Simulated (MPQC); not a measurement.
**OH− (hydroxide): an attempt with MPQC**

Aim: a structure relaxation of OH− (hydroxide).

Program for the calculation: MPQC 2.3.1.

6 further runs of the same task are left out: 4 that didn't finish, 2 set aside as unsound or not needed.

## Step 1: The molecule

OH− has 2 atoms, charge -1, and is taken as a singlet. SMILES: `[OH-]`. All atoms were displaced at random from a relaxed shape. The run starts from this shape.

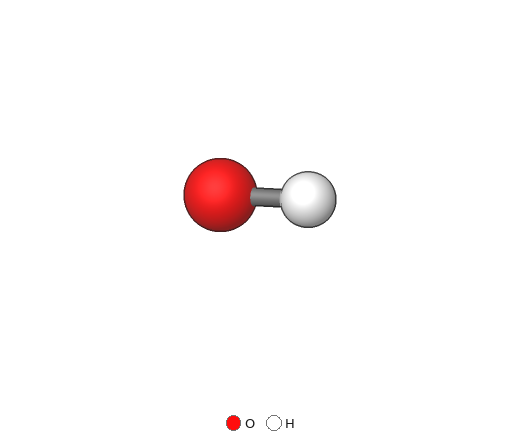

The structure, seen from a chosen angle (oxygen red, hydrogen white).

## Step 2: The job

job.in reads:

```
% HO
freq: yes
checkpoint: no
symmetry: c1
molecule: (bohr)
  O      0.93751770    -0.35797649     0.36799204
  H     -0.65940103     0.35497182    -0.32929990
optimize: yes (cartesian)
frozen_docc: 0
memory: 1000000000
method: MP2
charge: -1
basis: 3-21++G*
```

On the command line:

```console
$ mpqc job.in > job.out
```

The program printed:

```text
mpqc: syntax error at line 3
```

It took 0.08 s on 1 thread of Arm Neoverse V1, shared host.

## Step 3: What went wrong

The input was rejected.

The telling line is `mpqc: syntax error at line 3`. What is wrong: the input text is malformed or holds a word that the program doesn't know (`freq`).
